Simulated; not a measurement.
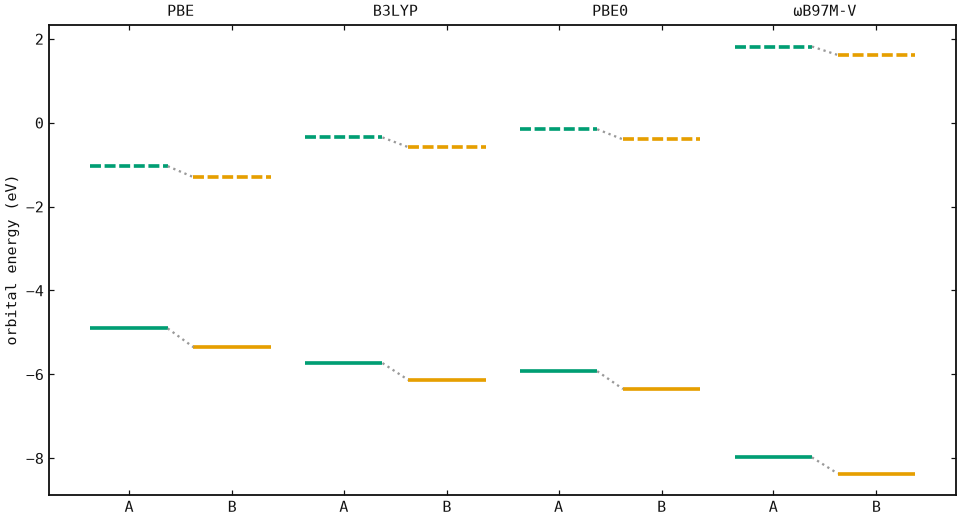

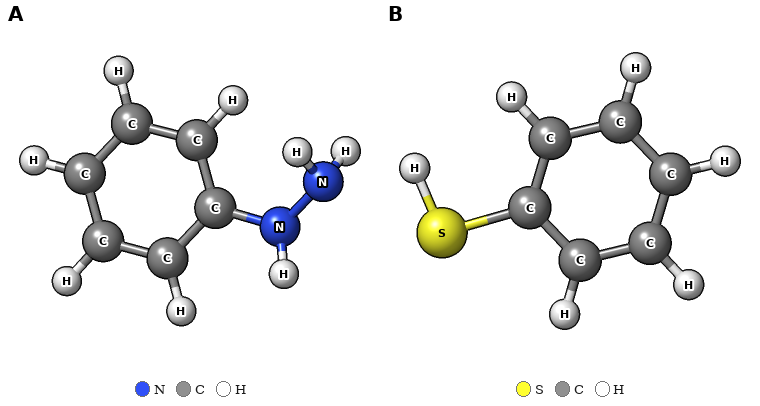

One change: A, C₆H₈N₂ (SMILES NNc1ccccc1), becomes B, C₆H₆S (SMILES Sc1ccccc1). N₂H₃ on C is replaced by SH. HOMO (solid) and LUMO (dashed) computed in def2-TZVPP at PBE0-D4/def2-TZVP geometries, both minima by their frequencies, gas phase. Empty levels above zero depend strongly on the basis.

What does the change do to HOMO and LUMO?

Answer. PBE: the HOMO falls by 0.45 eV, the LUMO falls by 0.26 eV, and the separation goes from 3.87 to 4.06 eV. B3LYP: the HOMO falls by 0.40 eV, the LUMO falls by 0.23 eV, and the separation goes from 5.38 to 5.55 eV. PBE0: the HOMO falls by 0.43 eV, the LUMO falls by 0.24 eV, and the separation goes from 5.77 to 5.95 eV. ωB97M-V: the HOMO falls by 0.39 eV, the LUMO falls by 0.20 eV, and the separation goes from 9.80 to 9.98 eV.

Do the functionals agree on the effect?

Answer. They agree on the direction for both levels; the HOMO shift lies between −0.45 and −0.39 eV and the LUMO shift between −0.26 and −0.20 eV, while the separations themselves differ by up to 5.9 eV between functionals.

Caveats: one conformer of each flexible molecule.
